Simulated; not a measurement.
AlSiH$_{5}$OClF: several calculations on one system

### Relaxation

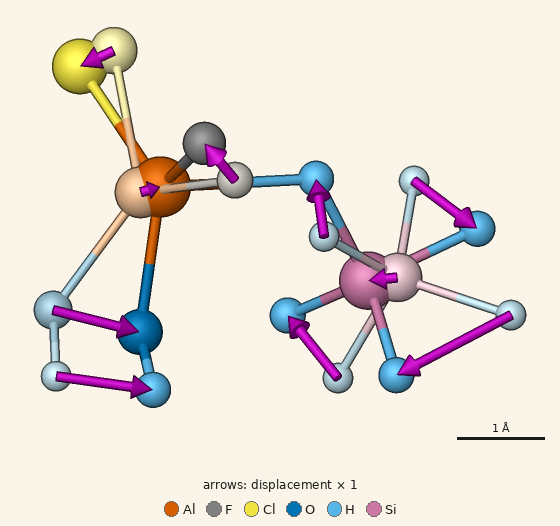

This is a relaxation of AlSiH$_{5}$OClF. The starting structure is drawn faded, the final one solid; purple arrows show the displacements, at their true length. The two geometries are superimposed by the best rigid fit.

The picture is a ball-and-stick view, seen at a tilt.

The run was meant to prepare an end point of a later path (reaction) calculation, from a guessed geometry; whether the relaxed structure still is that end point isn't judged here.

Theory: RKS PBE/def2-SVP.

Input
```yaml
crystal:
  periodic: [false, false, false]
  atoms:
    - { symbol: Al, position_ang: [-0.095963, 0.270111, -0.090195] }
    - { symbol: F, position_ang: [-0.154777, 0.628356, 1.55418] }
    - { symbol: Cl, position_ang: [1.721674, 0.453965, -1.116242] }
    - { symbol: O, position_ang: [-1.498148, -0.055965, -1.004184] }
    - { symbol: H, position_ang: [-2.385938, -0.07917, -0.60647] }
    - { symbol: Si, position_ang: [0.715934, -2.868541, 1.264124] }
    - { symbol: H, position_ang: [-0.218419, -3.566513, 0.317726] }
    - { symbol: H, position_ang: [2.134988, -3.033746, 0.807585] }
    - { symbol: H, position_ang: [0.528821, -3.387968, 2.660157] }
    - { symbol: H, position_ang: [0.367228, -1.42453, 1.286921] }
basis:
  gaussian: { orbitals: def2-SVP }
hamiltonian:
  xc: pbe
relax:
  f_tol: 0.03
  max_steps: 50
```

Command:
```bash
dft run input.yaml --threads 2 --pin off --max-ram 3072MiB --backend cpu --events-out ev --progress --plain --runs-dir out
```

### Which element moves most?

Hydrogen: up to 1.54 Å, against 1.04 Å for oxygen.

### Describe the change and its energy.

The energy falls by 20.8 kJ/mol in 33 accepted moves (34 points after the start). Largest force component: 0.57 eV/Å at the start, 0.027 eV/Å at the end. The line search rejected the trial step at point 12 of the run, counted from 0. The forces were under the threshold at step 15 (counted from 0), but the run went on from there. H9 moves most after the best rigid fit: 1.54 Å. By element the largest moves are H 1.54 Å, O 1.04 Å, F 0.60 Å, Cl 0.43 Å, Si 0.34 Å, Al 0.24 Å. Near-neighbour distances that change, for instance: Al1–Si6 3.513 → 3.078 Å, Al1–H10 2.232 → 1.974 Å, Si6–H10 1.486 → 1.537 Å, Al1–O4 1.705 → 1.724 Å. Among the angles between lasting bonds that change: H8–Si6–H10 109.5° → 102.3°, H7–Si6–H9 110.3° → 114.5°, F2–Al1–O4 122.4° → 120.3°. The run took 64 s on 2 threads of AMD EPYC 7B13 (Zen 3), with other jobs on the host, peak memory 0.2 GiB.

### Relaxation

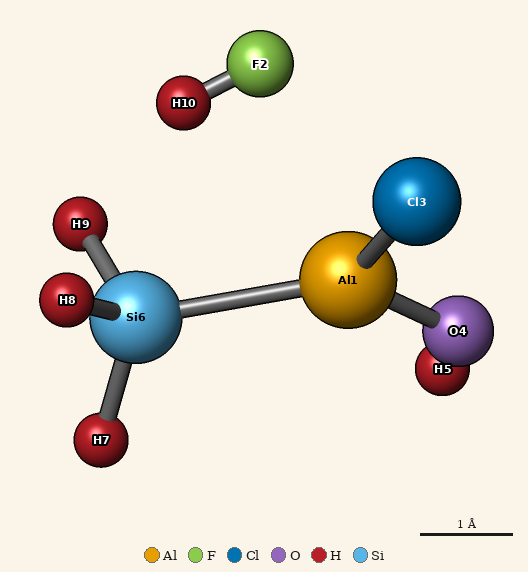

AlSiH$_{5}$OClF, before the relaxation. Style: ball-and-stick. Shown at a tilt.

The run was meant to prepare an end point of a later path (reaction) calculation, from a guessed geometry; whether the relaxed structure still is that end point isn't judged here.

These are results of RKS PBE/def2-SVP, not measurements.

Input file:
```yaml
crystal:
  periodic: [false, false, false]
  atoms:
    - { symbol: Al, position_ang: [0.131816, -0.583812, -0.449503] }
    - { symbol: F, position_ang: [0.106706, 0.146169, 2.334914] }
    - { symbol: Cl, position_ang: [1.75751, 0.574627, -1.143991] }
    - { symbol: O, position_ang: [-1.409614, -0.041329, -0.960053] }
    - { symbol: H, position_ang: [-2.255939, -0.451652, -0.724957] }
    - { symbol: Si, position_ang: [0.569767, -2.628034, 0.630838] }
    - { symbol: H, position_ang: [-0.304902, -3.784227, 0.214395] }
    - { symbol: H, position_ang: [2.009922, -3.059472, 0.547639] }
    - { symbol: H, position_ang: [0.28775, -2.46844, 2.122863] }
    - { symbol: H, position_ang: [0.222386, -0.767832, 2.501455] }
basis:
  gaussian: { orbitals: def2-SVP }
hamiltonian:
  xc: pbe
relax:
  f_tol: 0.03
  max_steps: 50
```

Launched with:
```bash
dft run input.yaml --threads 2 --pin off --max-ram 3072MiB --backend cpu --events-out ev --progress --plain --runs-dir out
```

What does the optimiser find from here?

F2 moves most after the best rigid fit: 0.56 Å. Largest moves by element: F 0.56 Å, H 0.42 Å, Cl 0.42 Å, Al 0.32 Å, O 0.16 Å, Si 0.06 Å. Among the contacts that change: Al1–F2 2.879 → 2.040 Å, Al1–H10 2.958 → 2.351 Å, Al1–Si6 2.353 → 2.470 Å, F2–H10 0.936 → 0.988 Å. New bonds form, among them: Al1–F2 (2.88 → 2.04 Å). Among the angles between lasting bonds that change: Al1–Si6–H9 108.9° → 98.8°, Al1–Si6–H8 113.7° → 120.1°, Al1–Si6–H7 115.5° → 120.2°. The energy falls by 34.9 kJ/mol in 12 accepted moves (14 points after the start). The largest force component goes from 0.91 to 0.024 eV/Å. The line search rejected the trial steps at points 4, 7 of the run, counted from 0. The run took 29 s on 2 threads of AMD EPYC 7B13 (Zen 3) (shared host), peak memory 0.2 GiB.

Final geometry:

```xyz
10

Al    0.0826   -0.4118   -0.1878
F    -0.0251    0.0009    1.8067
Cl    1.7506    0.7644   -0.7731
O    -1.4328    0.0648   -0.8406
H    -2.2131   -0.5046   -0.9044
Si    0.5911   -2.6769    0.6572
H    -0.4565   -3.7578    0.6062
H     1.9463   -3.2827    0.4191
H     0.6367   -2.3565    2.1839
H     0.2356   -0.9037    2.1064
```

The end point in the same view:

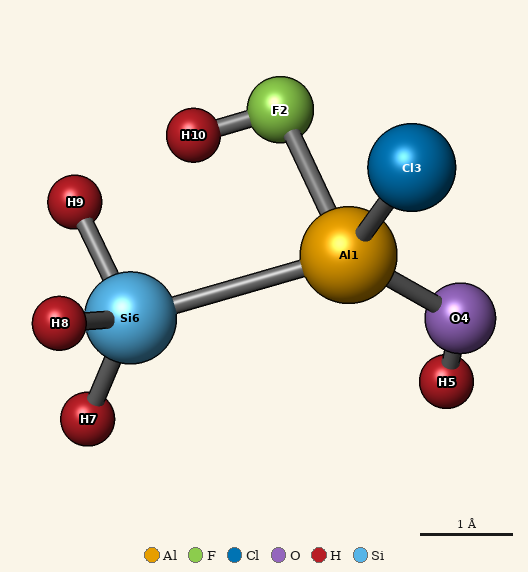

### Path

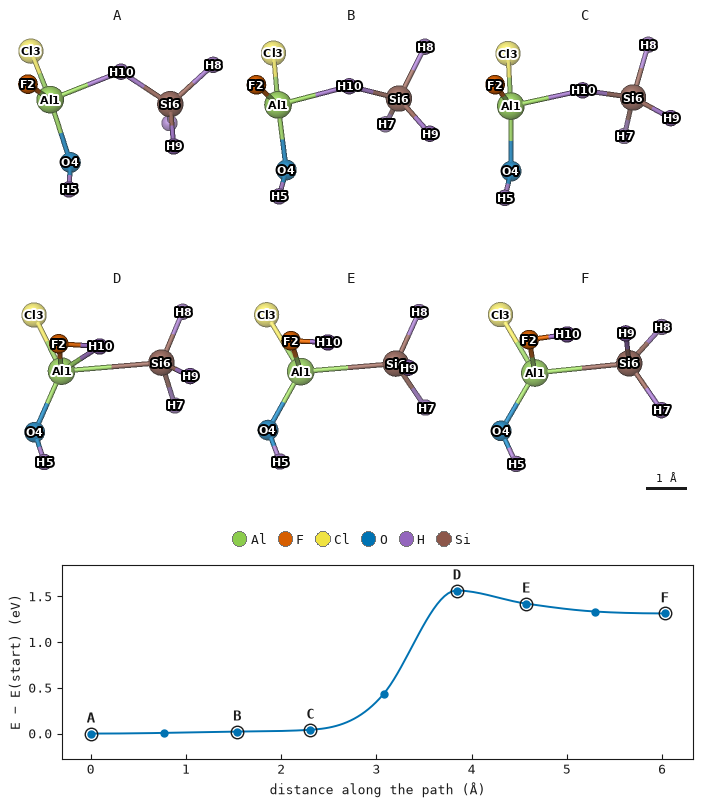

A nudged-elastic-band calculation for AlSiH$_{5}$OClF. Images are numbered from 0 (start) to 8 (end). Frames A to F are images 0, 2, 3, 5, 6, 8. The picture is a ball-and-stick view, seen at a tilt.

Method: RKS PBE/def2-SVP. Settings: 7 movable images; climbing image; force threshold 0.05 eV/Å; iteration limit 60; starting path through a guess of the saddle point.

Read off the barrier and say what moves.

The energy climbs by 1.57 eV to image 5 and then falls by 0.25 eV, so the end point sits at +1.31 eV. Breaking: Si6–H10 (1.54 → 2.05 at the top → 2.32 Å). Forming: Al1–Si6 (3.08 → 2.58 at the top → 2.47 Å), F2–H10 (2.69 → 1.09 at the top → 0.99 Å). The band converged in 15 iterations. The largest component of the band force went from 5.7 to 0.028 eV/Å. The climbing image converged on the top of the path. Its vibrational analysis gives 2 imaginary modes over 30i cm⁻¹, so it isn't confirmed as a transition state.

Cost: 2.8 min on 2 threads of AMD EPYC 7B13 (Zen 3) (shared host), peak memory 0.17 GiB.
